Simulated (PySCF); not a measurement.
# One shape, several levels: As2 (SMILES [As]#[As])

We compute a comparison of 4 runs (BHLYP/def2-TZVPPD, M06-2X/def2-TZVPPD, M06-L/def2-TZVPPD, wB97X/def2-TZVPPD) of As2. The job is set up through a Python script.

Program for the calculation: PySCF 2.14.0.

5 further runs of the same task are left out: 5 set aside as unsound or not needed. Runs told in other sessions of the task aren't counted.

### Step 1. The system as given

As2 has 2 atoms, charge 0, and is taken as a singlet. As SMILES, `[As]#[As]`. The As1–As2 distance was set to 2.722 Å, away from the relaxed value.

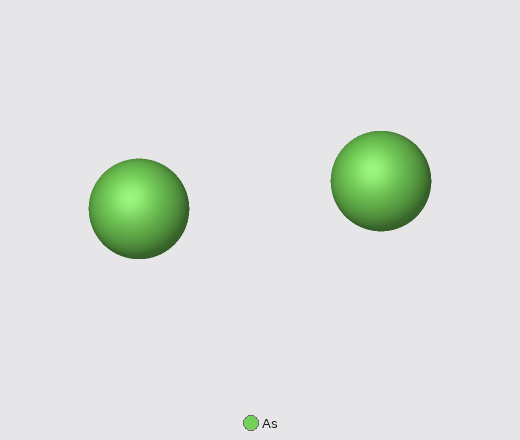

Viewed from a chosen angle; arsenic green.

### Step 2. The energy at BHLYP/def2-TZVPPD (run 1)

The input, input.py:

```python
from pyscf import gto, dft

system = gto.M(
    atom='''
As     0.000000     0.000000    -1.187183
As     0.000000     0.000000     3.957030
''',
    spin=0,
    basis='def2-tzvppd',
    charge=0,
    max_memory=1860,
    verbose=3,
    unit='bohr',
)

calc0 = dft.RKS(system, xc='bhandhlyp')
calc0.conv_tol = 1e-10
calc0.grids.level = 5
calc0.kernel()
if not calc0.converged:
    calc0 = calc0.newton().run(calc0.mo_coeff, calc0.mo_occ)

e_final = calc0.e_tot
print('Final energy', e_final)
```

On the command line:

```sh
OMP_NUM_THREADS=1 python input.py
```

What it wrote:

```text
converged SCF energy = -4471.61553897198
Final energy -4471.615538971975
```

Run time: 8.7 s. Hardware: 1 thread of Arm Neoverse V2, shared host; peak memory 0.54 GiB.

### Step 3. The energy at M06-2X/def2-TZVPPD (run 2)

The input, calc.py:

```python
from pyscf import gto, dft

mol = gto.Mole()
mol.atom = 'As 0.000000 0.000000 -0.628230; As 0.000000 0.000000 2.093970'
mol.verbose = 3
mol.max_memory = 1860
mol.basis = 'def2-tzvppd'
mol.charge = 0
mol.build()

mf = dft.RKS(mol)
mf.xc = 'm06-2x'
mf.conv_tol = 1e-10
mf.grids.level = 5
mf.kernel()
if not mf.converged:
    mf = mf.newton().run(mf.mo_coeff, mf.mo_occ)

etot = mf.e_tot
print(f'total energy: {etot:.8f} hartree')
```

On the command line:

```sh
OMP_NUM_THREADS=1 python calc.py
```

What it wrote:

```text
converged SCF energy = -4471.67531562881
total energy: -4471.67531563 hartree
```

Wall time 16 s (1 thread of Arm Neoverse V2, shared host); peak memory 0.57 GiB.

Run 3 isn't shown in full; the table further down has it.

### Step 4. The energy at wB97X/def2-TZVPPD (run 4)

The input, job.py:

```python
from pyscf import gto, dft

mol = gto.M(
    atom='''
As     0.000000     0.000000    -1.187183
As     0.000000     0.000000     3.957030
''',
    basis='def2-tzvppd',
    verbose=3,
    max_memory=1860,
    unit='bohr',
    spin=0,
)

calc0 = dft.RKS(mol)
calc0.xc = 'wb97x'
calc0.conv_tol = 1e-10
calc0.grids.level = 5
calc0.kernel()
if not calc0.converged:
    calc0 = calc0.newton().run(calc0.mo_coeff, calc0.mo_occ)

etot = calc0.e_tot
print('E = %.10f Eh' % etot)
```

On the command line:

```sh
OMP_NUM_THREADS=1 python job.py
```

What it wrote:

```text
converged SCF energy = -4471.70754711897
E = -4471.7075471190 Eh
```

Wall time 22 s (1 thread of Arm Neoverse V2, shared host); peak memory 0.54 GiB.

### Step 5. The series

```csv
run,level,energy (Eh),dipole moment (D),HOMO energy (eV),LUMO energy (eV),wall time
1,BHLYP/def2-TZVPPD,-4471.615539,0.00,-7.02,-3.14,8.7 s
2,M06-2X/def2-TZVPPD,-4471.675316,0.00,-7.33,-3.26,16 s
3,M06-L/def2-TZVPPD,-4471.550574,0.00,-5.67,-4.23,19 s
4,wB97X/def2-TZVPPD,-4471.707547,0.00,-8.22,-2.10,22 s
```

### Step 6. What came out

| quantity | value |
| --- | --- |
| run 4: total energy | -4471.70755 Eh |
| run 4: dipole moment | 0.00 D |
| run 4: HOMO energy | -8.22 eV |
| run 4: LUMO energy | -2.10 eV |
| run 4: HOMO–LUMO gap | 6.12 eV |

**Reading.** The HOMO–LUMO gap runs from 1.44 eV (M06-L/def2-TZVPPD) to 6.12 eV (wB97X/def2-TZVPPD). Totals of different functionals can't be ranked against each other. All runs together took 65 s, the longest 22 s.
